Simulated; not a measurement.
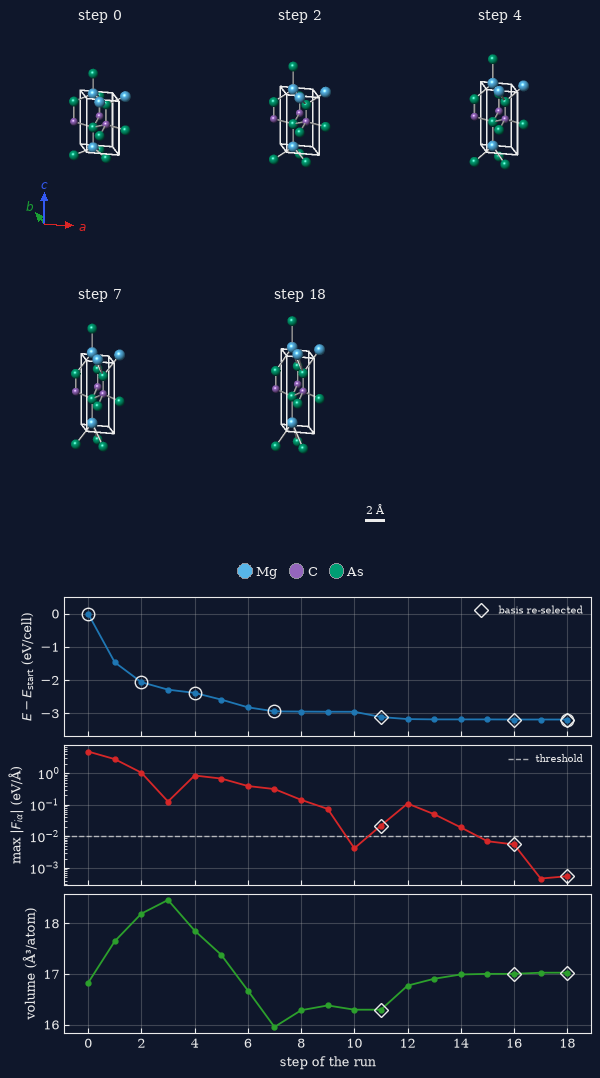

Frames of a relaxation of crystalline MgAs2C (a generated structure, set up in P3m1), marked on the history of the run. A ball-and-stick model of the cell of the calculation, seen slightly off an axis.

Theory: DFT, PBEsol, plane waves, PAW.

Input
```yaml
crystal:
  lattice:
    - [3.6239384248, 0.0, 0.0]
    - [-1.8119692124, 3.1384227376, 0.0]
    - [0.0, 0.0, 5.9178914477]
  atoms:
    - { symbol: Mg, position: [0.3333333333, 0.6666666667, 0.0] }
    - { symbol: C, position: [0.6666666667, 0.3333333333, 0.5] }
    - { symbol: As, position: [0.3333333333, 0.6666666667, 0.375] }
    - { symbol: As, position: [0.6666666667, 0.3333333333, 0.875] }
kpoints:
  mp_grid: { grid: [6, 6, 4] }
hamiltonian:
  xc: pbesol
scf:
  occupations: { method: fermi_dirac, width: 0.03 }
relax:
  f_tol: 0.01
  cell: {}
  max_steps: 120
```

Launched with:
```bash
dft run input.yaml --threads 2 --pin off --max-ram 2211MiB --backend cpu --events-out ev --progress --plain --runs-dir out
```

### Describe the path.

After 15 accepted moves (18 points after the start) the energy has fallen by 3.184 eV per cell of the calculation. Largest force component: 4.9 eV/Å at the start, 0.00055 eV/Å at the end. Pressure: 15.30 GPa at the start and 0.01 GPa at the end. At 3 points the geometry stayed and the basis and grid were re-selected for the new cell (energy shift of 0.159 eV per cell of the calculation at most each time). The atom that moves furthest relative to the cell is As4 (0.96 Å along −c). By element the largest moves are As 0.96 Å, Mg 0.51 Å, C 0.16 Å. Cell: a = b 3.624 → 3.080 Å (−15.0 %), c 5.918 → 8.288 Å (+40.0 %). Volume +1.2 %. Some distances before and after: Mg1–As4 2.219 → 3.072 Å, Mg1–As3 2.219 → 2.880 Å, As3–As3 3.624 → 3.080 Å, C2–As4 2.219 → 1.991 Å. Among the angles between lasting bonds that change: Mg1–As4–Mg1 109.5° → 60.2°, As4–Mg1–As4 109.5° → 60.2°, Mg1–As4–C2 109.5° → 144.6°. The space group stays P3m1 (No. 156). From step 0 to 2: As4 moves most (0.41 Å), volume +8.1 %, energy −2.061 eV per cell of the calculation. From step 2 to 4: As4 moves most (0.13 Å), volume −1.8 %, energy −0.322 eV per cell of the calculation. From step 4 to 7: Mg1 moves most (0.23 Å), volume −10.7 %, energy −0.556 eV per cell of the calculation. From step 7 to 18: As4 moves most (0.10 Å), volume +6.7 %, energy −0.245 eV per cell of the calculation.

```tsv
step	E − E(0), meV/atom	largest force component, eV/Å	pressure, GPa	volume, Å³/atom	note
0	0.00	4.9350	15.30	16.827	
1	-365.77	2.8371	7.01	17.649	
2	-515.13	1.0543	3.59	18.195	
3	-571.36	0.1280	-0.36	18.464	
4	-595.75	0.8576	-0.02	17.860	
5	-646.14	0.6864	-0.85	17.381	
6	-704.22	0.3980	-0.27	16.675	
7	-734.69	0.3186	1.89	15.954	
8	-736.22	0.1451	-0.27	16.285	
9	-737.29	0.0747	-0.34	16.379	
10	-737.62	0.0042	0.02	16.296	
11	-777.32	0.0222	2.41	16.296	same geometry, new basis
12	-792.71	0.1105	0.33	16.771	
13	-795.04	0.0507	0.37	16.907	
14	-795.14	0.0194	0.01	16.992	
15	-795.14	0.0071	-0.01	17.004	
16	-795.91	0.0056	0.06	17.004	same geometry, new basis
17	-795.91	0.0005	0.01	17.027	
18	-795.92	0.0005	0.01	17.027	same geometry, new basis
```

Run time: the PBEsol relaxation behind this (4 atoms in its input) took 12 s (wall time) on 2 threads of AMD EPYC 9R45 (Zen 5), with a peak memory of 0.41 GiB. The host was shared with other jobs. The program was a development build.
